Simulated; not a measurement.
# Geometry relaxation of Zr$_{4}$S$_{8}$F (part 1 of 4)

- system: Zr$_{4}$S$_{8}$F (slab, 13 atoms in the cell)
- method: DFT PBE+D3(BJ), scalar-relativistic, plane waves, PAW, PAW set soft_1, spin-polarised

The input holds or restrains some coordinates. Forces given for the steps count only the free coordinates.

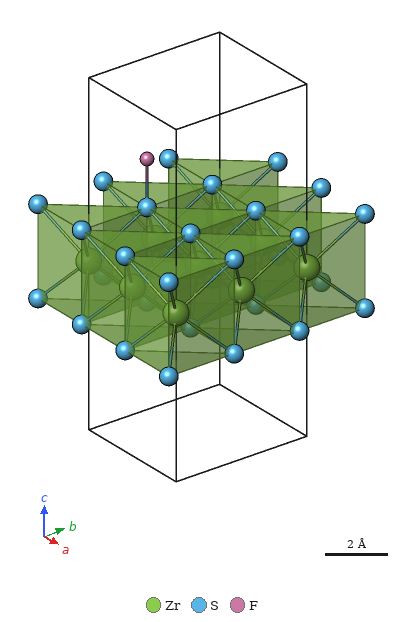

Fig. 1: The structure as given in the input (polyhedral view of the cell of the calculation, with the vacuum cut short, seen slightly off an axis; polyhedra are completed across the faces of the cell). An atom can appear more than once, as a periodic image.

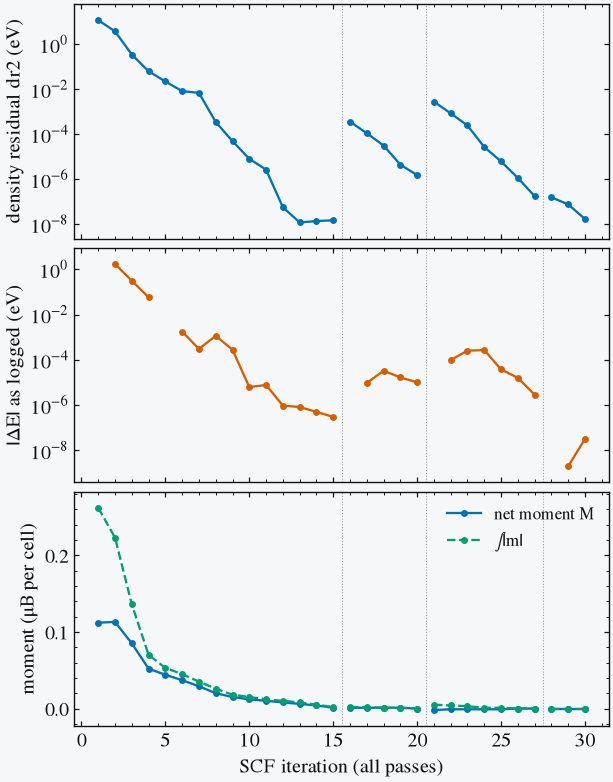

Fig. 2: Convergence of the self-consistent field: density residual dr2, size of the energy change and magnetic moment against the SCF iteration. The dotted lines part the SCF passes of the relaxation: geometry steps, rejected trials and re-solves on a re-selected basis. The passes take 15, 5, 7 and 3 iterations. The net moment goes from 0.1 to 0.0 μB per cell, and ∫|m| falls to zero.

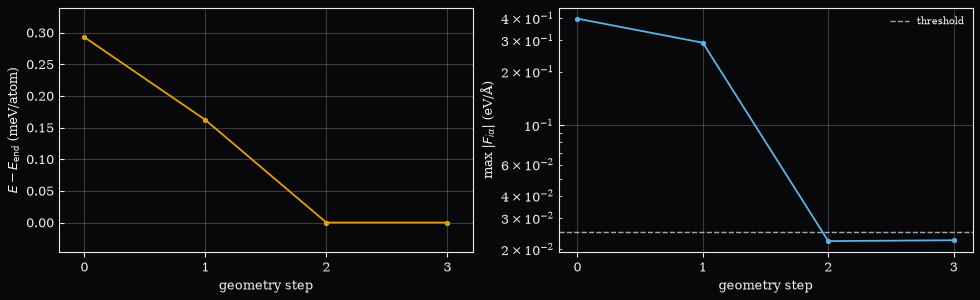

Fig. 3: Progress of the restrained relaxation, step by step (the first geometry is step 0 here and step 1 in the log).

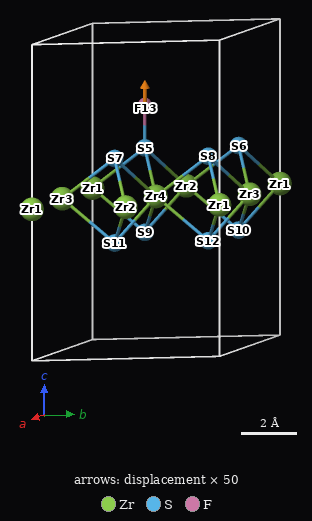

Fig. 4: The starting structure with the displacements as orange arrows, magnified 50 times (ball-and-stick view of the cell of the calculation, with the vacuum cut short, seen slightly off an axis). The atom that moves furthest is F13 (0.018 Å). Zr and S stay in place. The lattice vectors keep their values. Among the contacts that change: S5–F13 1.620 → 1.638 Å. The energy falls by 0.3 meV per atom in 3 geometry steps. The largest force component goes from 0.4 to 0.023 eV/Å. (Atoms are counted from 1 in the order of the input.)

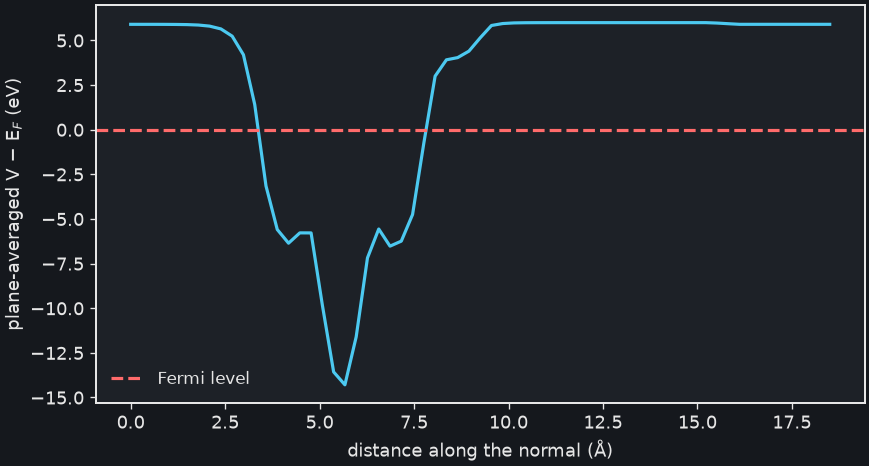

Fig. 5: Plane average of the electrostatic potential energy of an electron across the cell, from the Fermi level. The vacuum level lies 5.99 eV above the Fermi level on the upper side and 5.90 eV on the lower.

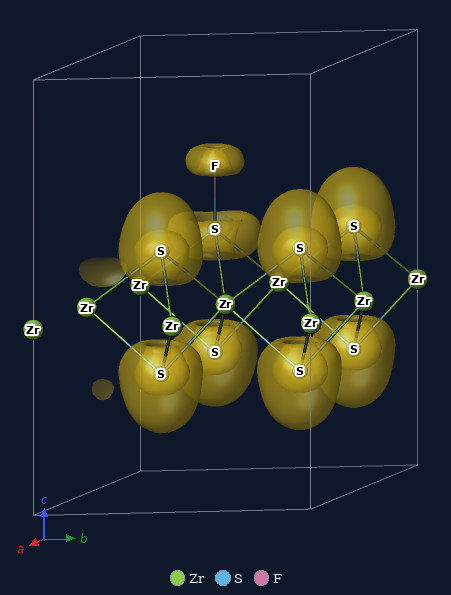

Fig. 6: Isosurface of the ELF at 0.8 (yellow), seen slightly off an axis. Only the valence region is drawn (cores and ρ < 0.01 e/Å³ removed). Sticks mark near contacts. Profiles from the grid: S–F (1.64 Å): the ELF peaks at about 0.70 between the atoms. Zr–S (2.58 Å): the ELF is about 0.40 at the midpoint (a polar contact without a shared pair, in a metal). Core electrons are frozen (PAW), so the fields are smoothed inside the atomic spheres.

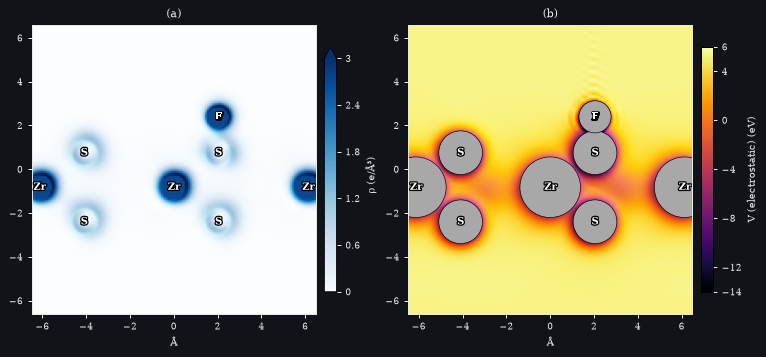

Fig. 7: (a) valence electron density; (b) electrostatic potential (local pseudopotential plus Hartree) felt by an electron on the (110) plane of the calculation cell, a cut from vacuum to vacuum. Grey discs, where drawn, cover atomic cores. S–F (1.64 Å): ρ at the midpoint is about 1.4 e/Å³. Zr–S (2.58 Å): the density is about 0.41 e/Å³ at the midpoint. The density dies away to nearly zero in the vacuum.

The input that produced these results follows, with the program's output.

The input:
```yaml
crystal:
  lattice:
    - [7.0834465089, 0.0, 0.0]
    - [-3.5417232544, 6.134444623, 0.0]
    - [0.0, 0.0, 18.6514112421]
  atoms:
    - { symbol: Zr, position: [0.0, 0.0, 0.2989428279] }
    - { symbol: Zr, position: [0.0, 0.5, 0.2989428279] }
    - { symbol: Zr, position: [0.5, 0.0, 0.2989428279] }
    - { symbol: Zr, position: [0.5, 0.5, 0.2989428279] }
    - { symbol: S, position: [0.1666666667, 0.3333333333, 0.3834246722] }
    - { symbol: S, position: [0.1666666667, 0.8333333333, 0.3834246722] }
    - { symbol: S, position: [0.6666666667, 0.3333333333, 0.3834246722] }
    - { symbol: S, position: [0.6666666667, 0.8333333333, 0.3834246722] }
    - { symbol: S, position: [0.1666666667, 0.3333333333, 0.2144609836] }
    - { symbol: S, position: [0.1666666667, 0.8333333333, 0.2144609836] }
    - { symbol: S, position: [0.6666666667, 0.3333333333, 0.2144609836] }
    - { symbol: S, position: [0.6666666667, 0.8333333333, 0.2144609836] }
    - { symbol: F, position: [0.1666666667, 0.3333333333, 0.4702813706], spin: 1.0 }
basis:
  ecutwfc: 420
kpoints:
  mp_grid: { grid: [6, 6, 1] }
hamiltonian:
  xc: pbe
  pseudopotentials: { kind: paw, paw: { folder: soft_1 } }
  dispersion: d3bj
scf:
  occupations: { method: gaussian, width: 0.05 }
output:
  forces: true
  eigenvalues: true
  populations: true
  write_density: true
  write_potential: true
  elf: true
  volumetric_format: npy
magnetization:
  spin_polarized: true
relax:
  adjacent_minimum: "off"
  f_tol: 0.025
  max_steps: 16
  constraints:
    - { sites: [0, 1, 2, 3, 4, 5, 6, 7, 8, 9, 10, 11] }
    - { sites: [12], fix: xy }
efield:
  axis: 3
  dipole_correction: true
  ramp_width: 0.04
```

Command:
```bash
dft run input.yaml --threads 4 --pin off --max-ram 12288MiB --backend cpu --events-out ev --progress --plain --runs-dir out
```

Output:
```
Engine: dft, aarch64-unknown-linux-gnu
Pseudopotentials: kind: paw
Pseudopotential: Zr, paw, valence charge 12, recommended cutoff 420 eV (normal), [file]
Pseudopotential: S, paw, valence charge 6, recommended cutoff 420 eV (normal), [file]
Pseudopotential: F, paw, valence charge 7, recommended cutoff 420 eV (normal), [file]
Functional definition: PBE
  parameter kappa = 0.804
  parameter beta = 0.06672455060314922
  exchange = pbe_x(kappa = kappa, mu = beta*pi^2/3)
  correlation = pbe_c(beta = beta)
Crystal: 13 atoms, lattice volume = 810.460 Å³
Basis set: ecut = 420 eV, 15849 PW (Γ), exchange–correlation on 96×96×250 points (8 copies of the dense FFT grid, shifted against one another)
Bands: 65, of which v1, the nominal top of the filled ones, is band 52 counted from 1 (51 counted from 0)
Symmetry: 6 space group operations
k-points: 7 of 36 (time reversal used)
Non-local potential: Zr, projectors of the file, l = 0: 3, l = 1: 2, l = 2: 2, l = 3: 1
Non-local potential: S, projectors of the file, l = 0: 2, l = 1: 2, l = 2: 1
Non-local potential: F, projectors of the file, l = 0: 2, l = 1: 2, l = 2: 1
PAW form: soft (Blöchl's): semilocal exchange-correlation on the pseudo side does not see the compensation charge
PAW one-centre angular grid: Zr, 590 points (default); XC on 64 Gauss nodes
PAW one-centre angular grid: S, 110 points (default); XC on 64 Gauss nodes
PAW one-centre angular grid: F, 110 points (default); XC on 64 Gauss nodes
Initial density: superposition of atomic densities (neutral atoms: chi_scale 0, normalization atom)
Starting moments: Σ|m| = 1 μB on 1 of 13 sites
Initial wavefunctions: pseudopotential atomic-orbital guess
Functional: x = pbe(κ = 0.804, μ = 0.2195149727645171), c = pbe(β = 0.06672455060314922)
```

Timing: the PBE+D3(BJ) relaxation behind this (13 atoms in its input) took 2.5 min of wall time on 4 threads of Arm Neoverse N1, with a peak memory of 1.7 GiB. The host was shared with other jobs. The program was a development build.
